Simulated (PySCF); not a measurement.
# Run report: C4H5F2N, NMR shielding calculation

The run: NMR shielding calculation of C4H5F2N. Method and program: GIAO PBE0/pcSseg-1 NMR shielding, non-relativistic, gas phase (PySCF 2.14.0).

The geometry comes from this level: GFN2-xTB. Figures and captions count atoms from 1; the log counts them from 0 in places.

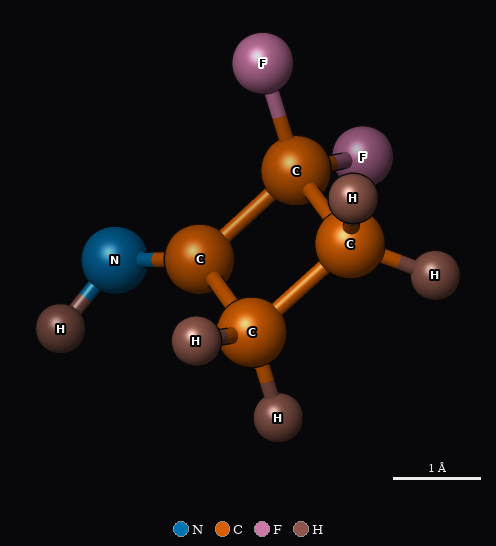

Fig. 1: The structure (ball-and-stick view, seen at a tilt).

### Summary

```json
{"quantity": "outcome", "value": "converged"}
{"quantity": "total energy", "value": "−409.352423 hartree"}
{"quantity": "HOMO", "value": "−7.77 eV"}
{"quantity": "LUMO", "value": "−1.07 eV"}
{"quantity": "dipole moment", "value": "4.12 D"}
{"quantity": "isotropic shielding, N", "value": "−104.4 ppm"}
{"quantity": "isotropic shielding, C", "value": "4.8 to 155.6 ppm"}
{"quantity": "isotropic shielding, F", "value": "287.7 ppm"}
{"quantity": "isotropic shielding, H", "value": "19.7 to 29.2 ppm"}
{"quantity": "hardware", "value": "1 CPU thread, shared host"}
{"quantity": "wall time", "value": "18 s"}
{"quantity": "peak memory", "value": "0.7 GiB"}
```

### Input
```
{"job": {"kind": "nmr", "xc": "PBE0", "basis": "pcSseg-1"}, "charge": 0, "multiplicity": 1}
N      1.567839     1.118482    -0.982654
C      0.685842     0.445308    -0.422889
C      0.422221    -0.992037    -0.014759
C     -0.939675    -0.560901     0.564310
C     -0.657892     0.890977     0.144432
F     -0.597806     1.783719     1.162571
F     -1.530582     1.410841    -0.752957
H      2.396985     0.612662    -1.286939
H      1.134399    -1.376193     0.713880
H      0.370504    -1.681380    -0.856039
H     -1.809329    -0.979388     0.064356
H     -1.041309    -0.672776     1.640662
```

The first line tells a small driver script what to run in PySCF; the rest is the geometry in Å.

Launched with:
```bash
OMP_NUM_THREADS=1 python <driver script> task.json out
```

### What the program printed
```
coarse grid: 10680 points
cycle   1  E = -409.1953608837  dE =  1.118e+00  |g| = 7.521e-01  |ddm| = 3.250e+00
cycle   2  E = -409.0602051345  dE =  1.352e-01  |g| = 1.180e+00  |ddm| = 1.287e+00
cycle   3  E = -409.2933594459  dE = -2.332e-01  |g| = 1.501e-01  |ddm| = 8.074e-01
cycle   4  E = -409.2978538058  dE = -4.494e-03  |g| = 6.110e-02  |ddm| = 1.463e-01
cycle   5  E = -409.2986055266  dE = -7.517e-04  |g| = 1.570e-02  |ddm| = 5.934e-02
cycle   6  E = -409.2986536329  dE = -4.811e-05  |g| = 3.550e-03  |ddm| = 1.553e-02
cycle   7  E = -409.2986561968  dE = -2.564e-06  |g| = 6.928e-04  |ddm| = 3.153e-03
final grid: 105896 points
cycle   8  E = -409.3524084366  dE = -3.919e-05  |g| = 8.123e-03  |ddm| = 2.731e-02
cycle   9  E = -409.3523996327  dE =  8.804e-06  |g| = 1.101e-02  |ddm| = 1.457e-02
cycle  10  E = -409.3524226117  dE = -2.298e-05  |g| = 1.006e-03  |ddm| = 7.641e-03
cycle  11  E = -409.3524227706  dE = -1.589e-07  |g| = 2.796e-04  |ddm| = 8.465e-04
cycle  12  E = -409.3524227795  dE = -8.883e-09  |g| = 1.732e-04  |ddm| = 2.921e-04
cycle  13  E = -409.3524227859  dE = -6.409e-09  |g| = 2.030e-05  |ddm| = 1.382e-04
cycle  14  E = -409.3524227860  dE = -8.117e-11  |g| = 8.171e-06  |ddm| = 2.220e-05
```

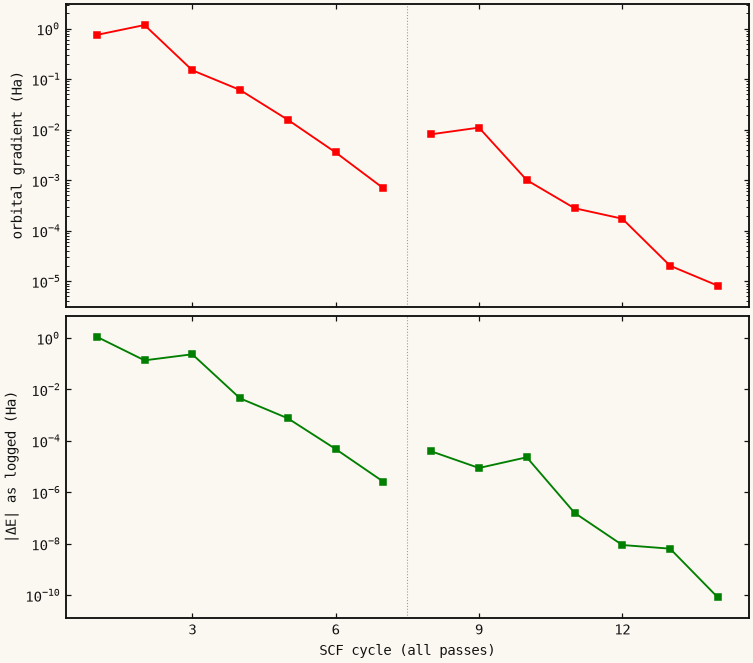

Fig. 2: Convergence of the self-consistent field: orbital gradient and size of the energy change against the SCF cycle. The dotted line marks the change from a coarse to the final integration grid. The first 7 cycles use a coarse grid, the final grid takes over at cycle 8, and the field converges after 14 cycles in all.

```
converged SCF energy = -409.3524227860

GIAO shielding tensors (ppm)
atom      isotropic    diamagn.    paramagn.     s11        s22        s33       span
  0 N     -104.404     320.070    -424.473   -469.821    -73.703    230.313    700.134
  1 C        4.814     254.835    -250.021   -100.132     17.314     97.262    197.394
  2 C      155.557     252.277     -96.720    143.756    150.287    172.629     28.872
  3 C      153.846     251.797     -97.950    136.608    147.617    177.314     40.706
  4 C       57.596     242.588    -184.992     35.165     64.425     73.196     38.031
  5 F      287.705     471.962    -184.257    207.553    319.403    336.159    128.606
  6 F      287.743     471.952    -184.209    207.591    319.452    336.187    128.596
  7 H       19.744      31.429     -11.685      9.539     24.529     25.164     15.625
  8 H       29.199      29.767      -0.568     25.772     27.425     34.400      8.628
  9 H       29.200      29.763      -0.563     25.775     27.425     34.400      8.625
 10 H       29.126      29.196      -0.070     26.193     27.552     33.634      7.442
 11 H       29.126      29.201      -0.074     26.193     27.552     33.634      7.441
```

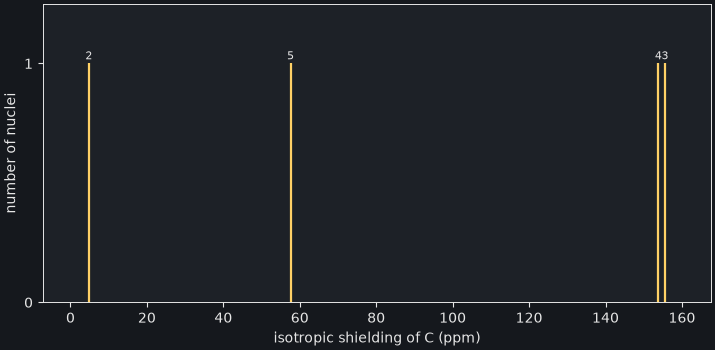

Fig. 3: Isotropic shieldings of the carbon nuclei in this fixed geometry, labelled by atom number; shielding grows to the right, so chemical shift grows to the left. The least shielded is C2 (4.8 ppm), the most shielded C3 (155.6 ppm).

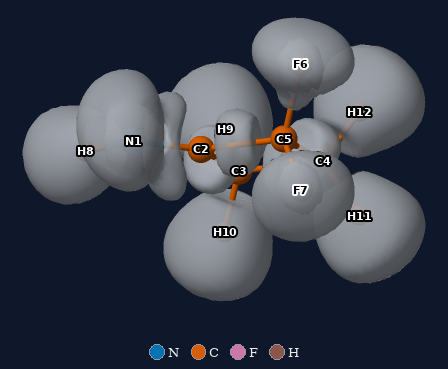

Fig. 4: Isosurface of the ELF at 0.75 (grey), seen from the side. Only the valence region is drawn (cores and ρ < 0.01 e/Å³ removed). Along the contacts the grid gives the following. C–N (1.24 Å): the ELF peaks at about 0.90 between the atoms (a multiple bond by its length, whose ELF region spreads away from the axis). C–F (1.36 Å): the ELF peaks at about 0.85 between the atoms (a shared but strongly polarised pair).

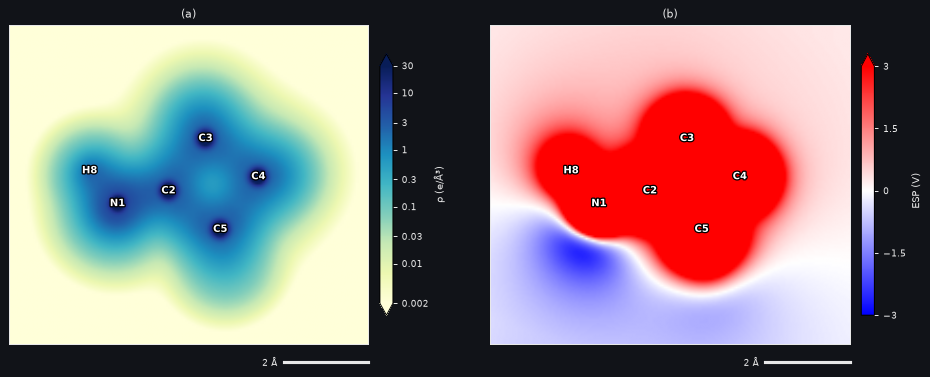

Fig. 5: (a) electron density; (b) electrostatic potential on the plane of atoms C2, N1 and H8. C–N (1.24 Å): ρ is about 2.9 e/Å³ halfway. C–C (1.52 Å): ρ is about 1.7 e/Å³ halfway. N–H (1.02 Å): ρ at the midpoint is about 2.8 e/Å³, with its minimum of 2.3 e/Å³ about 0.8 Å from N.

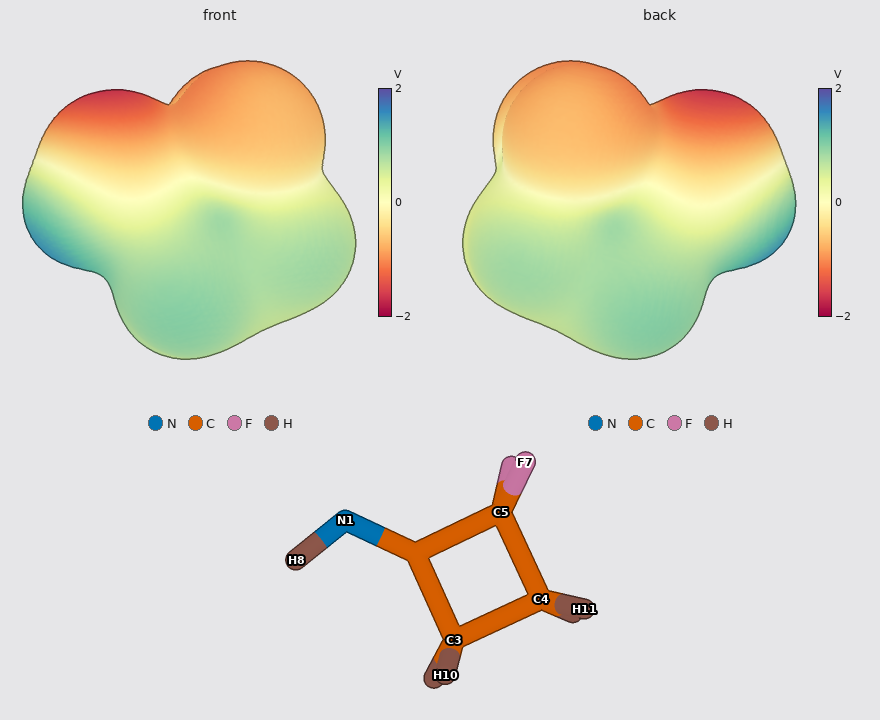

Fig. 6: The electrostatic potential painted on the density surface at 0.001 e/bohr³, seen face on and from behind; the colour scale runs from red (negative) to blue (positive). The bare structure is drawn below in the same view.

Hardware: one thread of Arm Neoverse V1. The machine was shared with other jobs.
